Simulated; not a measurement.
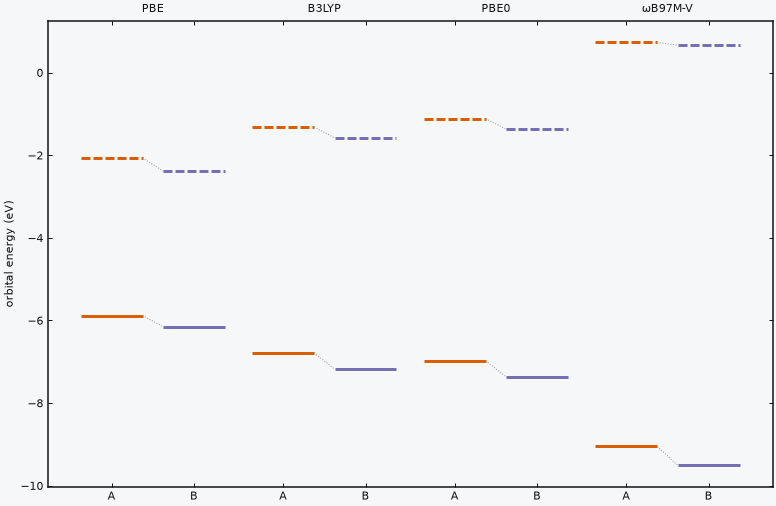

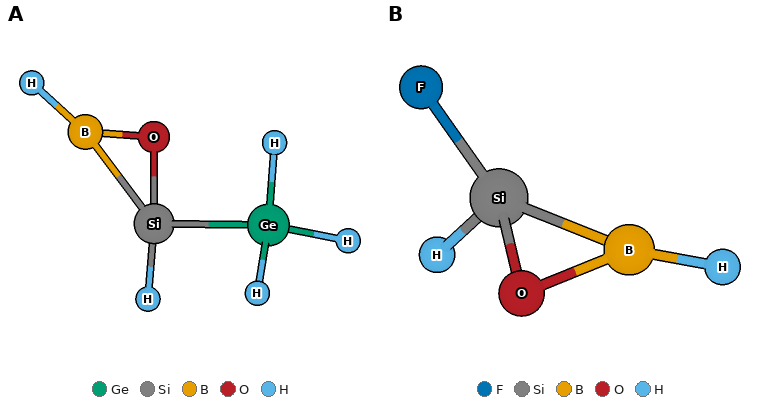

One change: A, BGeSiH₅O (SMILES [GeH3][Si@H]1BO1), becomes B, BSiH₂OF (SMILES F[Si@H]1BO1). GeH₃ on Si is replaced by F. HOMO (solid) and LUMO (dashed) computed in def2-TZVPP at PBE0-D4/def2-TZVP geometries, both minima by their frequencies, gas phase. Empty levels above zero depend strongly on the basis.

**What does the change do to HOMO and LUMO?**

PBE: the HOMO falls by 0.27 eV, the LUMO falls by 0.32 eV, and the separation goes from 3.82 to 3.77 eV. B3LYP: the HOMO falls by 0.40 eV, the LUMO falls by 0.27 eV, and the separation goes from 5.47 to 5.60 eV. PBE0: the HOMO falls by 0.39 eV, the LUMO falls by 0.25 eV, and the separation goes from 5.86 to 6.00 eV. ωB97M-V: the HOMO falls by 0.46 eV, the LUMO falls by 0.07 eV, and the separation goes from 9.78 to 10.18 eV.

**Do the functionals agree on the effect?**

They agree on the direction for both levels; the HOMO shift lies between −0.46 and −0.27 eV and the LUMO shift between −0.32 and −0.07 eV, while the separations themselves differ by up to 6.4 eV between functionals.
